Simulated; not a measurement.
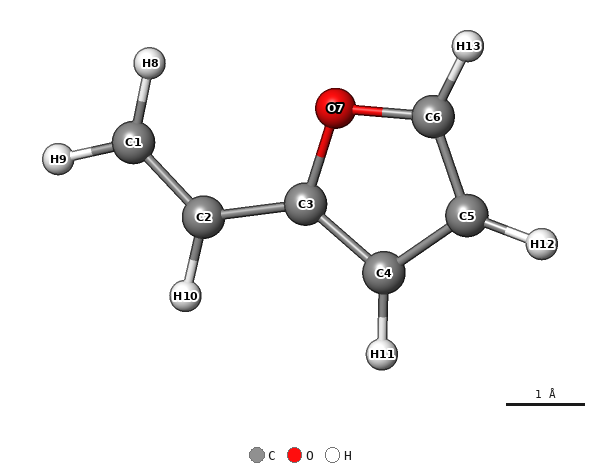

**Figure 1.** The input geometry (ball-and-stick view, seen at a tilt; atoms are numbered from 1 in the order of the input).

# C6H6O: geometry relaxation

- system: C6H6O, SMILES C=Cc1ccco1
- method: CCSD(T)/6-31G, RHF

The geometry comes from this level: PBE0-D4/def2-TZVP. Figures and captions count atoms from 1; the log counts them from 0 in places.

## The program's output
```
The last accepted step is kept in runs//last_step.txt (removed where the run ends without a failure and the disk answers)
Functional definition: HF
  name "HF"
  exchange = exact_x
  correlation = 0
these checks for a lower state are left out or cut short: cluster_reference, increment
1118 factors; integrals over basis functions are off by at most 1.8e-4 eV
mean field evaluation 1: about -8307.2356 eV, gradient 2.9e1 eV
mean field evaluation 2: about -8307.2508 eV, gradient 2.9e1 eV
mean field evaluation 4: about -8309.9466 eV, gradient 3.7e0 eV
mean field evaluation 8: about -8309.9890 eV, gradient 4.9e-4 eV
mean field -8309.98896633 eV, -305.3864617997 hartree, gradient 1.7e-6 eV, S^2 0.000000; 0 other end points of the search recorded, 0 dependent functions left out; unrestricted orbitals would lower it
7 core orbitals not correlated: weight in the atoms' cores, before any rotation towards them, 1.000 or more for the frozen orbitals, at most 0.000 for the correlated occupied ones
reference -8309.98896633 eV, -305.3864617997 hartree; 18, 18 occupied and 50, 50 virtual orbitals, 1118 factors
second order -17.45547916 eV of doubles, -0.00000000 eV of singles
cycle   1  -17.83099484 eV  change   -3.8e-1 eV  update   1.2e-1
cycle   2  -18.45117729 eV  change   -6.2e-1 eV  update   4.3e-2
cycle   3  -18.66773714 eV  change   -2.2e-1 eV  update   2.2e-2
cycle   4  -18.67725949 eV  change   -9.5e-3 eV  update   5.9e-3
cycle   5  -18.68037425 eV  change   -3.1e-3 eV  update   2.3e-3
cycle   6  -18.68012723 eV  change    2.5e-4 eV  update   7.5e-4
cycle   7  -18.67966014 eV  change    4.7e-4 eV  update   3.2e-4
cycle   8  -18.67978033 eV  change   -1.2e-4 eV  update   1.4e-4
cycle   9  -18.67981876 eV  change   -3.8e-5 eV  update   5.0e-5
cycle  10  -18.67978481 eV  change    3.4e-5 eV  update   1.5e-5
cycle  11  -18.67978792 eV  change   -3.1e-6 eV  update   6.7e-6
cycle  12  -18.67978799 eV  change   -7.1e-8 eV  update   2.0e-6
perturbative correction -0.65703245 eV, -0.0241454973 hartree
the calculation of the forces begins
relax step   1: F+E_penalty+E_count = -8329.32578677 eV  Δ(F+E_penalty+E_count) = +0.000e0 eV  max|allowed force component| = 2.294e0 eV/Å  Δτ_max = 0.0000 Å  (41 SCF iters, accepted)
these checks for a lower state are left out or cut short: starts, cluster_reference, orbital_swaps, neighbouring_geometries, increment
1118 factors; integrals over basis functions are off by at most 1.9e-4 eV
mean field evaluation 16: about -8309.9078 eV, gradient 6.9e-2 eV
mean field -8309.90785948 eV, -305.3834811780 hartree, gradient 2.5e-6 eV, S^2 0.000000; 0 other end points of the search recorded, 0 dependent functions left out; unrestricted orbitals would lower it
[... from here on the field's lines of each further geometry are left out, up to the last ...]
relax step   2: F+E_penalty+E_count = -8329.58016557 eV  Δ(F+E_penalty+E_count) = -2.544e-1 eV  max|allowed force component| = 1.150e0 eV/Å  Δτ_max = 0.0539 Å  (37 SCF iters, accepted)
relax step   3: F+E_penalty+E_count = -8329.62738792 eV  Δ(F+E_penalty+E_count) = -4.722e-2 eV  max|allowed force component| = 2.797e-1 eV/Å  Δτ_max = 0.0252 Å  (35 SCF iters, accepted)
relax step   4: F+E_penalty+E_count = -8329.63004364 eV  Δ(F+E_penalty+E_count) = -2.656e-3 eV  max|allowed force component| = 7.736e-2 eV/Å  Δτ_max = 0.0070 Å  (36 SCF iters, accepted)
relax step   5: F+E_penalty+E_count = -8329.63011745 eV  Δ(F+E_penalty+E_count) = -7.381e-5 eV  max|allowed force component| = 6.757e-2 eV/Å  Δτ_max = 0.0022 Å  (28 SCF iters, accepted)
relax step   6: F+E_penalty+E_count = -8329.62979895 eV  Δ(F+E_penalty+E_count) = +3.185e-4 eV  max|allowed force component| = 5.672e-2 eV/Å  Δτ_max = 0.0137 Å  (36 SCF iters, rejected (line search))
relax step   7: F+E_penalty+E_count = -8329.63039012 eV  Δ(F+E_penalty+E_count) = -2.727e-4 eV  max|allowed force component| = 6.066e-3 eV/Å  Δτ_max = 0.0066 Å  (39 SCF iters, accepted)
relax step   8: F+E_penalty+E_count = -8329.63039867 eV  Δ(F+E_penalty+E_count) = -8.549e-6 eV  max|allowed force component| = 2.647e-3 eV/Å  Δτ_max = 0.0014 Å  (28 SCF iters, accepted)
7 core orbitals not correlated: weight in the atoms' cores, before any rotation towards them, 1.000 or more for the frozen orbitals, at most 0.000 for the correlated occupied ones
reference -8309.76484896 eV, -305.3782256384 hartree; 18, 18 occupied and 50, 50 virtual orbitals, 1118 factors
second order -17.92787070 eV of doubles, -0.00000000 eV of singles
cycle   1  -18.21318273 eV  change   -2.9e-1 eV  update   1.3e-1
cycle   2  -18.87721322 eV  change   -6.6e-1 eV  update   4.7e-2
cycle   3  -19.13225569 eV  change   -2.6e-1 eV  update   2.5e-2
cycle   4  -19.14512244 eV  change   -1.3e-2 eV  update   7.0e-3
cycle   5  -19.14974935 eV  change   -4.6e-3 eV  update   2.8e-3
cycle   6  -19.14963296 eV  change    1.2e-4 eV  update   9.2e-4
cycle   7  -19.14889377 eV  change    7.4e-4 eV  update   4.2e-4
cycle   8  -19.14900691 eV  change   -1.1e-4 eV  update   1.9e-4
cycle   9  -19.14908562 eV  change   -7.9e-5 eV  update   6.8e-5
cycle  10  -19.14904184 eV  change    4.4e-5 eV  update   2.0e-5
cycle  11  -19.14904615 eV  change   -4.3e-6 eV  update   9.1e-6
cycle  12  -19.14904684 eV  change   -6.9e-7 eV  update   2.8e-6
perturbative correction -0.71650388 eV, -0.0263310321 hartree
the calculation of the forces begins
relax step   9: F+E_penalty+E_count = -8329.63039968 eV  Δ(F+E_penalty+E_count) = -1.013e-6 eV  max|allowed force component| = 1.051e-3 eV/Å  Δτ_max = 0.0006 Å  (28 SCF iters, accepted)
these checks for a lower state are left out or cut short: cluster_reference, increment
1118 factors; integrals over basis functions are off by at most 1.9e-4 eV
mean field evaluation 96: about -8309.7648 eV, gradient 2.5e-6 eV
mean field -8309.76484896 eV, -305.3782256384 hartree, gradient 1.8e-6 eV, S^2 0.000000; 1 other end points of the search recorded, 0 dependent functions left out; unrestricted orbitals would lower it
7 core orbitals not correlated: weight in the atoms' cores, before any rotation towards them, 1.000 or more for the frozen orbitals, at most 0.000 for the correlated occupied ones
reference -8309.76484896 eV, -305.3782256384 hartree; 18, 18 occupied and 50, 50 virtual orbitals, 1118 factors
second order -17.92787070 eV of doubles, -0.00000000 eV of singles
cycle   1  -18.21318273 eV  change   -2.9e-1 eV  update   1.3e-1
cycle   2  -18.87721322 eV  change   -6.6e-1 eV  update   4.7e-2
cycle   3  -19.13225569 eV  change   -2.6e-1 eV  update   2.5e-2
cycle   4  -19.14512244 eV  change   -1.3e-2 eV  update   7.0e-3
cycle   5  -19.14974935 eV  change   -4.6e-3 eV  update   2.8e-3
cycle   6  -19.14963296 eV  change    1.2e-4 eV  update   9.2e-4
cycle   7  -19.14889371 eV  change    7.4e-4 eV  update   4.2e-4
cycle   8  -19.14900690 eV  change   -1.1e-4 eV  update   1.9e-4
cycle   9  -19.14908566 eV  change   -7.9e-5 eV  update   6.8e-5
cycle  10  -19.14904188 eV  change    4.4e-5 eV  update   2.0e-5
cycle  11  -19.14904611 eV  change   -4.2e-6 eV  update   9.1e-6
```

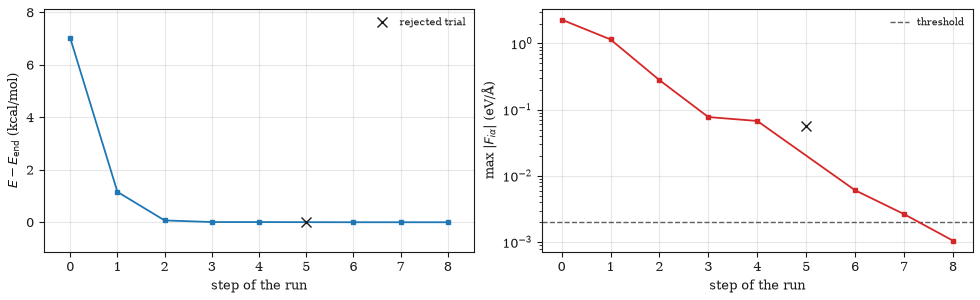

**Figure 2.** Progress of the relaxation, step by step (the first geometry is step 0 here and step 1 in the log).

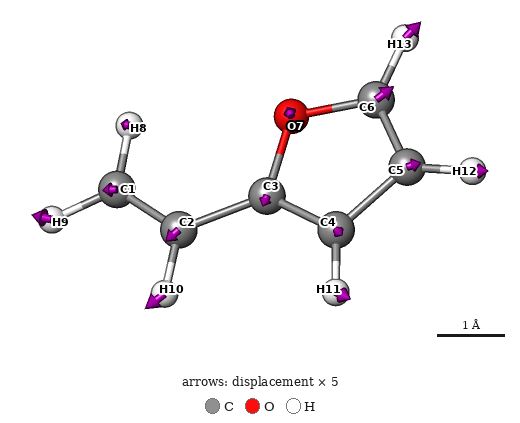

**Figure 3.** The starting structure with the displacements as pink arrows, magnified 5 times (ball-and-stick view, seen at a tilt). The two geometries are laid on each other by the best rigid fit. Over 8 geometry steps the energy falls by 7.02 kcal/mol. The largest force component goes from 2.3 to 0.0011 eV/Å. The line search rejected the trial step at point 5 (counted from 0) and went back. The largest move after the best rigid fit is that of H10, 0.076 Å. By element the largest moves are H 0.076 Å, C 0.068 Å, O 0.038 Å. Distances before and after: C6–O7 1.349 → 1.420 Å, C3–O7 1.358 → 1.426 Å, C4–C5 1.422 → 1.460 Å, C1–C2 1.332 → 1.363 Å. (Atoms are counted from 1 in the order of the input.)

```
perturbative correction -0.71650405 eV, -0.0263310384 hartree
the calculation of the forces begins
Total energy: -8329.63039912 eV, -306.1082711415 hartree
Atom 0 at     1.629634     0.747209     1.806473 Å, force     0.000408    -0.000419    -0.000062 eV/Å
Atom 1 at     1.298026    -0.255801     0.945985 Å, force     0.000960    -0.000070     0.000700 eV/Å
Atom 2 at     0.166733    -0.220306     0.014202 Å, force    -0.000251    -0.000956    -0.001053 eV/Å
Atom 3 at    -0.321912    -1.120267    -0.919858 Å, force    -0.000155     0.000800     0.000212 eV/Å
Atom 4 at    -1.489757    -0.509631    -1.548673 Å, force     0.000242    -0.000251     0.000419 eV/Å
Atom 5 at    -1.658875     0.729824    -0.971255 Å, force     0.000588     0.000054    -0.000154 eV/Å
Atom 6 at    -0.650311     0.948135     0.004679 Å, force    -0.000776    -0.000075    -0.000091 eV/Å
Atom 7 at     1.052259     1.674500     1.857830 Å, force    -0.000058    -0.000242     0.000001 eV/Å
Atom 8 at     2.488057     0.657916     2.477318 Å, force    -0.000366     0.000110    -0.000149 eV/Å
Atom 9 at     1.895137    -1.175957     0.915282 Å, force     0.000006     0.000436     0.000227 eV/Å
Atom 10 at     0.092360    -2.103107    -1.141761 Å, force    -0.000161     0.000311     0.000025 eV/Å
Atom 11 at    -2.111889    -0.947712    -2.327018 Å, force    -0.000038    -0.000120     0.000151 eV/Å
Atom 12 at    -2.369061     1.540498    -1.098407 Å, force    -0.000399     0.000421    -0.000226 eV/Å
Dipole moment:    -0.033094    -0.181913    -0.133548 e Å
Checks for a lower state left out: cluster_reference, increment
```

## Trajectory as extended XYZ (Å, eV, eV/Å), 9 frames, from step=1 to step=9
```
13
Properties=species:S:1:pos:R:3:forces:R:3 step=1 energy=-8329.32579
C     1.5984    0.7334    1.7721    0.3498   0.9433   0.8432
C     1.2541   -0.2331    0.9219    0.2209  -1.0273  -0.4095
C     0.1430   -0.1913    0.0110    1.4064  -1.1314   0.5269
C    -0.3168   -1.0954   -0.9010    0.5465  -1.2717  -0.2779
C    -1.4547   -0.5081   -1.5182   -0.7503  -0.6441  -1.0050
C    -1.6035    0.7068   -0.9382   -2.2936   1.1924  -1.2393
O    -0.6454    0.9136   -0.0115    0.4154   2.1779   1.6144
H     1.0369    1.6577    1.8359   -0.1422   0.3541   0.0848
H     2.4533    0.6199    2.4260    0.2860   0.0501   0.2693
H     1.8341   -1.1499    0.8785    0.2512  -0.3532   0.0061
H     0.1132   -2.0640   -1.1011    0.1286  -0.3489  -0.0944
H    -2.0789   -0.9306   -2.2890   -0.1959  -0.1501  -0.2521
H    -2.3133    1.5063   -1.0716   -0.2227   0.2090  -0.0664
13
Properties=species:S:1:pos:R:3:forces:R:3 step=2 energy=-8329.58017
C     1.6261    0.7429    1.8014    0.0288   0.1869   0.1292
C     1.2795   -0.2436    0.9374    0.1193  -0.1705   0.0014
C     0.1533   -0.2019    0.0135    0.5131  -0.7342   0.0057
C    -0.3215   -1.1116   -0.9144    0.2188  -0.3327  -0.0084
C    -1.4794   -0.5127   -1.5416   -0.2314  -0.0770  -0.2402
C    -1.6412    0.7231   -0.9605   -0.9013   0.0681  -0.7186
O    -0.6558    0.9290   -0.0112    0.2152   1.1504   0.8486
H     1.0615    1.6743    1.8657   -0.0454   0.0859   0.0133
H     2.4856    0.6381    2.4636    0.0811  -0.0008   0.0688
H     1.8673   -1.1658    0.8971    0.0638  -0.0877   0.0036
H     0.1063   -2.0883   -1.1213    0.0145  -0.1051  -0.0488
H    -2.1043   -0.9428   -2.3174   -0.0484  -0.0635  -0.0778
H    -2.3568    1.5246   -1.0977   -0.0279   0.0803   0.0231
13
Properties=species:S:1:pos:R:3:forces:R:3 step=3 energy=-8329.62739
C     1.6340    0.7457    1.8082   -0.0111   0.0368   0.0256
C     1.2943   -0.2513    0.9445    0.0207  -0.0036   0.0163
C     0.1624   -0.2116    0.0152    0.0564  -0.2797  -0.1154
C    -0.3225   -1.1188   -0.9191    0.0765   0.0542   0.0943
C    -1.4887   -0.5122   -1.5492   -0.0450   0.1146   0.0311
C    -1.6584    0.7306   -0.9706   -0.1525  -0.1970  -0.2447
O    -0.6550    0.9468   -0.0007    0.0409   0.2569   0.1846
H     1.0615    1.6761    1.8684    0.0049  -0.0126  -0.0096
H     2.4935    0.6488    2.4771   -0.0035  -0.0027  -0.0087
H     1.8876   -1.1741    0.9096   -0.0050   0.0068  -0.0031
H     0.0987   -2.1004   -1.1341   -0.0162   0.0042  -0.0117
H    -2.1122   -0.9485   -2.3273    0.0074  -0.0082   0.0020
H    -2.3748    1.5342   -1.1072    0.0264   0.0303   0.0395
13
Properties=species:S:1:pos:R:3:forces:R:3 step=4 energy=-8329.63004
C     1.6308    0.7451    1.8099    0.0117   0.0170  -0.0198
C     1.2961   -0.2548    0.9467    0.0064   0.0117   0.0094
C     0.1649   -0.2168    0.0152   -0.0071  -0.0648  -0.0423
C    -0.3218   -1.1192   -0.9197    0.0278   0.0337   0.0485
C    -1.4897   -0.5108   -1.5489   -0.0101   0.0545   0.0159
C    -1.6601    0.7304   -0.9722   -0.0208  -0.0774  -0.0568
O    -0.6532    0.9498    0.0040   -0.0010   0.0297   0.0137
H     1.0591    1.6761    1.8618   -0.0071  -0.0139   0.0043
H     2.4922    0.6538    2.4769   -0.0092  -0.0062   0.0015
H     1.8924   -1.1756    0.9124   -0.0049   0.0019   0.0046
H     0.0961   -2.1012   -1.1386   -0.0095   0.0018  -0.0057
H    -2.1124   -0.9483   -2.3273    0.0070  -0.0040   0.0022
H    -2.3741    1.5368   -1.1053    0.0169   0.0159   0.0244
13
Properties=species:S:1:pos:R:3:forces:R:3 step=5 energy=-8329.63012
C     1.6300    0.7452    1.8096    0.0147   0.0181  -0.0212
C     1.2963   -0.2553    0.9468    0.0056   0.0084   0.0067
C     0.1652   -0.2175    0.0151   -0.0037  -0.0574  -0.0352
C    -0.3217   -1.1194   -0.9199    0.0231   0.0303   0.0429
C    -1.4897   -0.5105   -1.5488   -0.0086   0.0477   0.0127
C    -1.6596    0.7303   -0.9718   -0.0208  -0.0676  -0.0510
O    -0.6527    0.9495    0.0044    0.0026   0.0213   0.0121
H     1.0578    1.6760    1.8600   -0.0071  -0.0128   0.0072
H     2.4914    0.6549    2.4768   -0.0094  -0.0056   0.0030
H     1.8931   -1.1758    0.9130   -0.0066   0.0025   0.0045
H     0.0957   -2.1016   -1.1394   -0.0090   0.0031  -0.0044
H    -2.1124   -0.9479   -2.3273    0.0072  -0.0027   0.0032
H    -2.3730    1.5375   -1.1038    0.0119   0.0148   0.0196
13
Properties=species:S:1:pos:R:3:forces:R:3 step=6 energy=-8329.62980 accepted=F
C     1.6331    0.7505    1.8006   -0.0507  -0.0363   0.0567
C     1.3016   -0.2552    0.9432   -0.0060  -0.0036   0.0012
C     0.1687   -0.2215    0.0129   -0.0089   0.0451   0.0153
C    -0.3227   -1.1212   -0.9191   -0.0028  -0.0081  -0.0221
C    -1.4899   -0.5089   -1.5486   -0.0016  -0.0248   0.0028
C    -1.6584    0.7299   -0.9710    0.0253   0.0324   0.0278
O    -0.6480    0.9489    0.0042   -0.0022  -0.0402  -0.0215
H     1.0451    1.6708    1.8598    0.0275   0.0137  -0.0238
H     2.4845    0.6588    2.4801    0.0146   0.0122  -0.0203
H     1.8970   -1.1767    0.9166    0.0078   0.0089  -0.0112
H     0.0898   -2.1049   -1.1408    0.0010   0.0027  -0.0016
H    -2.1127   -0.9468   -2.3267    0.0009  -0.0008   0.0040
H    -2.3676    1.5416   -1.0966   -0.0049  -0.0011  -0.0074
13
Properties=species:S:1:pos:R:3:forces:R:3 step=7 energy=-8329.63039
C     1.6301    0.7471    1.8067   -0.0012   0.0011  -0.0006
C     1.2976   -0.2554    0.9460   -0.0020   0.0015  -0.0007
C     0.1663   -0.2197    0.0141    0.0056  -0.0003   0.0035
C    -0.3220   -1.1199   -0.9199    0.0036   0.0000   0.0030
C    -1.4897   -0.5099   -1.5489   -0.0061   0.0051  -0.0011
C    -1.6594    0.7297   -0.9717   -0.0033   0.0050  -0.0014
O    -0.6509    0.9486    0.0043   -0.0002  -0.0050  -0.0008
H     1.0538    1.6749    1.8590   -0.0024   0.0013  -0.0011
H     2.4886    0.6565    2.4771    0.0023   0.0010   0.0027
H     1.8946   -1.1755    0.9156   -0.0002  -0.0042  -0.0029
H     0.0924   -2.1026   -1.1416    0.0020  -0.0027   0.0000
H    -2.1113   -0.9489   -2.3273   -0.0012   0.0029   0.0011
H    -2.3699    1.5404   -1.0986    0.0030  -0.0057  -0.0016
13
Properties=species:S:1:pos:R:3:forces:R:3 step=8 energy=-8329.63040
C     1.6297    0.7472    1.8066    0.0005  -0.0007  -0.0012
C     1.2979   -0.2557    0.9460    0.0010   0.0012   0.0013
C     0.1667   -0.2202    0.0142   -0.0022  -0.0004  -0.0014
C    -0.3219   -1.1201   -0.9199   -0.0005  -0.0004   0.0004
C    -1.4898   -0.5097   -1.5487   -0.0001  -0.0005  -0.0019
C    -1.6590    0.7298   -0.9715    0.0007  -0.0001   0.0026
O    -0.6506    0.9481    0.0046    0.0010   0.0023   0.0003
H     1.0527    1.6747    1.8582   -0.0009  -0.0001  -0.0002
H     2.4882    0.6575    2.4773    0.0002   0.0004   0.0008
H     1.8950   -1.1758    0.9153   -0.0002  -0.0006  -0.0004
H     0.0925   -2.1029   -1.1418    0.0001  -0.0005  -0.0002
H    -2.1118   -0.9481   -2.3270    0.0001   0.0006   0.0002
H    -2.3692    1.5406   -1.0986    0.0003  -0.0013  -0.0005
13
Properties=species:S:1:pos:R:3:forces:R:3 step=9 energy=-8329.63040
C     1.6296    0.7472    1.8065    0.0004  -0.0004  -0.0001
C     1.2980   -0.2558    0.9460    0.0010  -0.0001   0.0007
C     0.1667   -0.2203    0.0142   -0.0002  -0.0010  -0.0011
C    -0.3219   -1.1203   -0.9199   -0.0002   0.0008   0.0002
C    -1.4898   -0.5096   -1.5487    0.0002  -0.0003   0.0004
C    -1.6589    0.7298   -0.9713    0.0006   0.0001  -0.0002
O    -0.6503    0.9481    0.0047   -0.0008  -0.0001  -0.0001
H     1.0523    1.6745    1.8578   -0.0001  -0.0002   0.0000
H     2.4881    0.6579    2.4773   -0.0004   0.0001  -0.0001
H     1.8951   -1.1760    0.9153    0.0000   0.0004   0.0002
H     0.0924   -2.1031   -1.1418   -0.0002   0.0003   0.0000
H    -2.1119   -0.9477   -2.3270    0.0000  -0.0001   0.0002
H    -2.3691    1.5405   -1.0984   -0.0004   0.0004  -0.0002
```

This output came from the following input.

## The input
```yaml
crystal:
  periodic: [false, false, false]
  atoms:
    - {symbol: C, position_ang: [1.598400, 0.733400, 1.772100]}
    - {symbol: C, position_ang: [1.254100, -0.233100, 0.921900]}
    - {symbol: C, position_ang: [0.143000, -0.191300, 0.011000]}
    - {symbol: C, position_ang: [-0.316800, -1.095400, -0.901000]}
    - {symbol: C, position_ang: [-1.454700, -0.508100, -1.518200]}
    - {symbol: C, position_ang: [-1.603500, 0.706800, -0.938200]}
    - {symbol: O, position_ang: [-0.645400, 0.913600, -0.011500]}
    - {symbol: H, position_ang: [1.036900, 1.657700, 1.835900]}
    - {symbol: H, position_ang: [2.453300, 0.619900, 2.426000]}
    - {symbol: H, position_ang: [1.834100, -1.149900, 0.878500]}
    - {symbol: H, position_ang: [0.113200, -2.064000, -1.101100]}
    - {symbol: H, position_ang: [-2.078900, -0.930600, -2.289000]}
    - {symbol: H, position_ang: [-2.313300, 1.506300, -1.071600]}
basis:
  gaussian:
    orbitals: 6-31G
magnetization:
  spin_polarized: false
correlation:
  method: ccsd_t
  frozen_orbitals: {C: 1, H: 0, O: 1}
scf:
  omitted_lower_state_checks: [cluster_reference, increment]
relax:
  f_tol: 0.002
```

Run as:
```bash
dft run job.yaml --threads 1 --pin off --max-ram 3480MiB --events-out events.jsonl --progress --plain --runs-dir runs
```

## Key numbers

| quantity | value |
| --- | --- |
| outcome | converged |
| total energy | −306.108271 hartree |
| SCF energy | −305.378226 hartree |
| MP2 energy | −306.037063 hartree |
| CCSD energy | −306.081940 hartree |
| correlation energy | −0.730046 hartree |
| (T) correction | −0.026331 hartree |
| basis functions | 75 |
| largest force | 0.001 eV/Å |
| T1 diagnostic | 0.013 |
| SCF solution under orbital rotations | stable within restricted orbitals |
| hardware | 1 thread of Arm Neoverse V1, 24 GiB of memory available, shared host |
| wall time | 5.9 min |
| peak memory | 0.41 GiB |
